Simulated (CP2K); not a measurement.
**MgNH3 (SMILES [NH2][MgH]): MNDOD**

What is the vertical singlet–triplet gap of MgNH3 at MNDOD? 

Program for the calculation: CP2K 2026.2.

1 further run of the same task is left out (set aside as unsound or not needed).

**1. The structure to begin with**

MgNH3 has 5 atoms, charge 0, and is taken as a singlet. As SMILES, `[NH2][MgH]`. The coordinates come from a PBE0-D4/def2-TZVP relaxation.

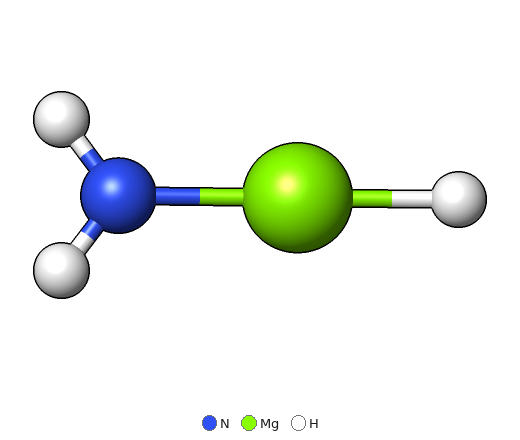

The structure, seen from a chosen angle (nitrogen blue, magnesium green, hydrogen white).

**2. A single-point energy at MNDOD**

Input file run.inp:

```
&FORCE_EVAL
  METHOD Quickstep
  &DFT
    &QS
      METHOD MNDOD
      EPS_DEFAULT 1.0E-10
      &SE
        &COULOMB
          CUTOFF [angstrom] 50
          RC_RANGE [angstrom] 0
        &END COULOMB
        &EXCHANGE
          CUTOFF [angstrom] 50
          RC_RANGE [angstrom] 0
        &END EXCHANGE
      &END SE
    &END QS
    # no periodic images
    &POISSON
      PERIODIC NONE
      POISSON_SOLVER ANALYTIC
    &END POISSON
    &SCF
      SCF_GUESS ATOMIC
      EPS_SCF 1.0E-07
      MAX_SCF 80
      ADDED_MOS 2
      &DIAGONALIZATION
        ALGORITHM STANDARD
      &END DIAGONALIZATION
      &MIXING
        METHOD DIRECT_P_MIXING
        ALPHA 0.4
      &END MIXING
    &END SCF
    # extra output
    &PRINT
      &MOMENTS
        PERIODIC F
        REFERENCE COM
        MAX_MOMENT 1
      &END MOMENTS
      &MO ON
        ENERGIES T
        OCCUPATION_NUMBERS T
        NDIGITS 6
        &EACH
          QS_SCF 0
        &END EACH
        ADD_LAST NUMERIC
      &END MO
      &HIRSHFELD OFF
      &END HIRSHFELD
    &END PRINT
  &END DFT
  # atoms, cell and kinds
  &SUBSYS
    # box in angstrom
    &CELL
      ABC 11.5 14.1 11.2
      PERIODIC NONE
    &END CELL
    &COORD
      N     -0.186700    -0.836100     0.120700
      Mg     0.247800     0.979200    -0.164300
      H     -0.873300    -1.376600    -0.384500
      H      0.223400    -1.451800     0.807300
      H      0.638700     2.611700    -0.420500
    &END COORD
    &TOPOLOGY
      &CENTER_COORDINATES
      &END CENTER_COORDINATES
    &END TOPOLOGY
  &END SUBSYS
&END FORCE_EVAL
&GLOBAL
  PROJECT run
  RUN_TYPE ENERGY
  PRINT_LEVEL MEDIUM
&END GLOBAL
```

Launch:

```sh
$ OMP_NUM_THREADS=1 cp2k.psmp -i run.inp > run.out 2>&1
```

What it wrote:

```text
CP2K| version string:                                       CP2K version 2026.2
[...]
 GLOBAL| Method name                                                        CP2K
[...]
 GLOBAL| Run type                                                         ENERGY
[...]
                             - Atoms:                                          5
[...]
                             - Spherical basis functions:                     11
[...]
 Number of electrons:                                                         10
[...]
     1 P_Mix/Diag. 0.40E+00    0.0     0.64261725        -7.3612763953 -7.36E+00
[...]
    19 DIIS/Diag.  0.26E-07    0.0     0.00000005       -10.0391498454 -3.38E-14
  *** SCF run converged in    19 steps ***
  Core-core repulsion energy [eV]:                            238.58253739731387
  Core Hamiltonian energy [eV]:                              -439.87042624370008
  Two-electron integral energy [eV]:                         -143.78254237861296
  Electronic energy [eV]:                                    -511.76169743300665
  Total energy [eV]:                                         -273.17916003569269
  Atomic reference energy [eV]:                               274.29985247915988
  Heat of formation [kcal/mol]:                                25.84378374502116
[...]
 SE_DIPOLE| Moment [Debye]          0.17248223       0.72045347      -0.11275479
 SE_DIPOLE| Derivative [a.u.]       0.00000000       0.00000000       0.00000000
 ENERGY| Total FORCE_EVAL ( QS ) energy [hartree]            -10.039149845364188
[...]
```

It took 0.28 s on 1 thread of Arm Neoverse V1, shared host.

**3. The triplet at the same level**

Input file calc.inp:

```
&FORCE_EVAL
    METHOD QS
    &DFT
        MULTIPLICITY 3
        LSD T
        &QS
            METHOD MNDOD
            EPS_DEFAULT 1.0E-10
            &SE
                &COULOMB
                    CUTOFF [angstrom] 50
                    RC_RANGE [angstrom] 0
                &END
                &EXCHANGE
                    CUTOFF [angstrom] 50
                    RC_RANGE [angstrom] 0
                &END
            &END
        &END
        &POISSON
            PERIODIC NONE
            POISSON_SOLVER ANALYTIC
        &END
        &SCF
            SCF_GUESS ATOMIC
            EPS_SCF 1.0E-07
            MAX_SCF 30
            &OT
                MINIMIZER DIIS
                PRECONDITIONER FULL_ALL
            &END
            &OUTER_SCF
                EPS_SCF 1.0E-07
                MAX_SCF 5
            &END
        &END
        &PRINT
            &MOMENTS
                PERIODIC F
                REFERENCE COM
                MAX_MOMENT 1
            &END
            &MO_CUBES
                NLUMO 1
                NHOMO -1
                WRITE_CUBE F
            &END
            &HIRSHFELD OFF
            &END
        &END
    &END
    &SUBSYS
        &CELL
            ABC 11.5 14.1 11.2
            PERIODIC NONE
        &END
        &COORD
            N     -0.186700    -0.836100     0.120700
            Mg     0.247800     0.979200    -0.164300
            H     -0.873300    -1.376600    -0.384500
            H      0.223400    -1.451800     0.807300
            H      0.638700     2.611700    -0.420500
        &END
        &TOPOLOGY
            &CENTER_COORDINATES
            &END
        &END
    &END
&END

&GLOBAL
    PROJECT calc
    RUN_TYPE ENERGY
    PRINT_LEVEL MEDIUM
&END
```

Launch:

```sh
$ OMP_NUM_THREADS=1 cp2k.psmp -i calc.inp > calc.out 2>&1
```

What it wrote:

```text
CP2K| version string:                                       CP2K version 2026.2
[...]
 GLOBAL| Method name                                                        CP2K
[...]
 GLOBAL| Run type                                                         ENERGY
[...]
                             - Atoms:                                          5
[...]
                             - Spherical basis functions:                     11
[...]
 Number of electrons:                                                          6
[...]
     1 OT DIIS     0.15E+00    0.0     0.24866928        -8.0608946408 -8.06E+00
[...]
     9 OT DIIS     0.15E+00    0.0     0.00000006        -9.9458978775 -2.34E-12
  *** SCF run converged in     9 steps ***
  Core-core repulsion energy [eV]:                            238.58253739731387
  Core Hamiltonian energy [eV]:                              -411.00737942301976
  Two-electron integral energy [eV]:                         -196.43360583384560
  Electronic energy [eV]:                                    -509.22418233994250
  Total energy [eV]:                                         -270.64164494262866
  Atomic reference energy [eV]:                               274.29985247915988
  Heat of formation [kcal/mol]:                                84.36027655904120
[...]
 SE_DIPOLE| Moment [Debye]          1.22940444       5.13639053      -0.80621453
 SE_DIPOLE| Derivative [a.u.]       0.00000000       0.00000000       0.00000000
 *** WARNING in qs_scf_post_se.F:140 :: Printing of MO cube files not ***
 *** implemented for Semi-Empirical method.                           ***
 ENERGY| Total FORCE_EVAL ( QS ) energy [hartree]             -9.945897877495135
[...]
```

It took 0.83 s on 1 thread of Arm Neoverse V1, shared host.

**4. Results**

Level: MNDOD.

| quantity | value |
| --- | --- |
| singlet: total energy | -10.03915 Eh |
| singlet: dipole moment | 0.75 D |
| singlet: HOMO energy | -9.16 eV |
| singlet: LUMO energy | 0.81 eV |
| singlet: HOMO–LUMO gap | 9.97 eV |
| singlet: heat of formation | 25.8 kcal/mol |
| triplet: total energy | -9.94590 Eh |
| triplet: dipole moment | 5.34 D |
| triplet: heat of formation | 84.4 kcal/mol |
| vertical energy of the triplet above the singlet | 2.538 eV |

At this shape the triplet lies 2.54 eV (59 kcal/mol) above the singlet.
